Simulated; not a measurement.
CH2ClFMg

The calculation's input:

```
crystal:
  periodic: [false, false, false]
  atoms:
    - {symbol: F, position_ang: [-0.741466, 1.706111, 0.487189]}
    - {symbol: C, position_ang: [0.324119, 0.872876, 0.438156]}
    - {symbol: Mg, position_ang: [-1.221004, -3.891372, -1.893204]}
    - {symbol: Cl, position_ang: [-0.130548, -0.670003, -0.304573]}
    - {symbol: H, position_ang: [1.103264, 1.318978, -0.178641]}
    - {symbol: H, position_ang: [0.665636, 0.663411, 1.451074]}
basis:
  gaussian: {orbitals: def2-TZVPP}
hamiltonian: {xc: pbe0, dispersion: d4}
output: {orbitals: {seedname: orbitals}}
```

Launched as:

```sh
dft run in.yaml --threads 2 --pin off --events-out ev --progress --plain --max-ram 4352MiB
```

Geometry: PBE0-D4/def2-TZVP; at this geometry the atoms fall into two loosely joined parts.

Level of theory: RKS PBE0-D4/def2-TZVPP.

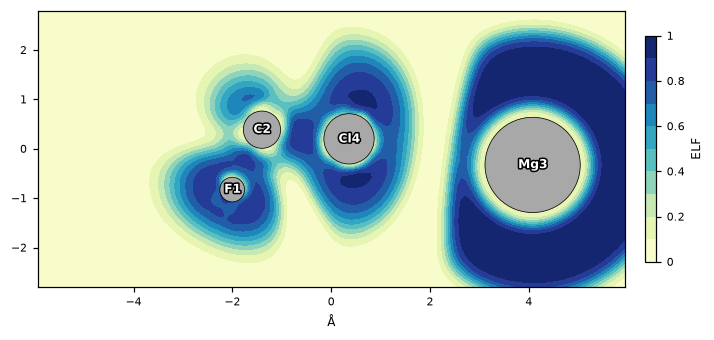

Figure 1. ELF on the plane of atoms F1, C2 and Cl4. Grey discs cover the atomic cores.

### Read the bonding off the picture.

Atoms in the plane: F, C, Mg and Cl. Mg3···Cl4 (3.75 Å): the ELF dips to about 0.05 between them: a non-bonded, intermolecular contact. C–F (1.35 Å): the ELF peaks at about 0.85 between the atoms, as expected for a shared but strongly polarised pair. C–Cl (1.77 Å): the ELF peaks at about 0.90 between the atoms; a covalent bond. The ELF also peaks beside F1 and Cl4, away from the bonds: lone-pair regions.

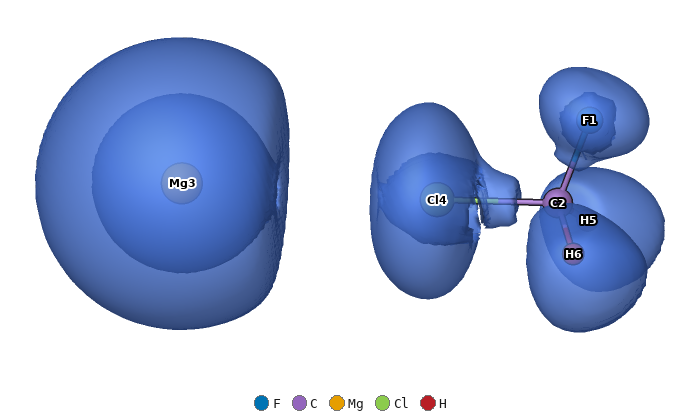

Figure 2. Isosurface of the electron localisation function at 0.75 (blue), seen at a tilt. Only the valence region is drawn (cores and ρ < 0.01 e/Å³ removed).

### What do the ELF domains correspond to?

At this value the surface marks out two regions around hydrogen nuclei, one region on Cl in which the atom's valence shell and bonds are merged, one region on F in which the atom's valence shell and bonds are merged and one region wrapped around Mg (its valence shell).

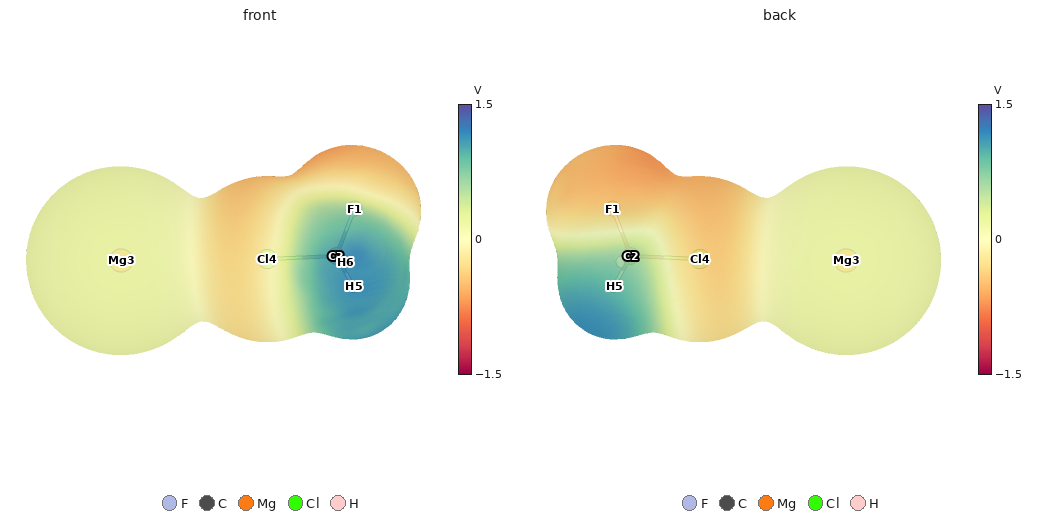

Figure 3. The electrostatic potential painted on the density surface at 0.001 e/bohr³, seen from the front and from behind; the colour scale runs from red (negative) to blue (positive).

### Which sites attract a positive test charge, and which a negative one?

A positive charge is drawn to the negative regions and a negative charge to the positive ones. The most negative region (about −0.7 V, or −16 kcal/mol for a unit charge) lies over F1, the most positive (about +1.2 V, or +28 kcal/mol for a unit charge) over H5 and H6.

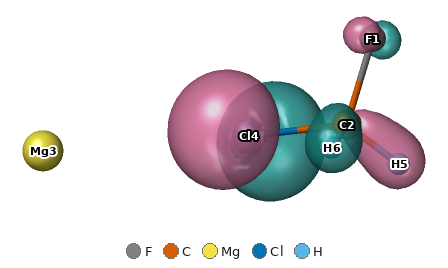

Figure 4. The HOMO−1 at ±0.2 Å⁻³ᐟ² (teal and pink are the two phases), seen at a tilt.

### Describe this orbital and give its energy.

Its weight (Hirshfeld) is mainly on Cl4 (about 75 %) and C2 (about 10 %); largely a lone pair of Cl4. Its energy is −8.88 eV.

Time and hardware: the PBE0-D4/def2-TZVPP run behind this (6 atoms in its input) needed 2.5 s on 2 threads of Arm Neoverse V2. The host was shared with other jobs. The program was a development build.
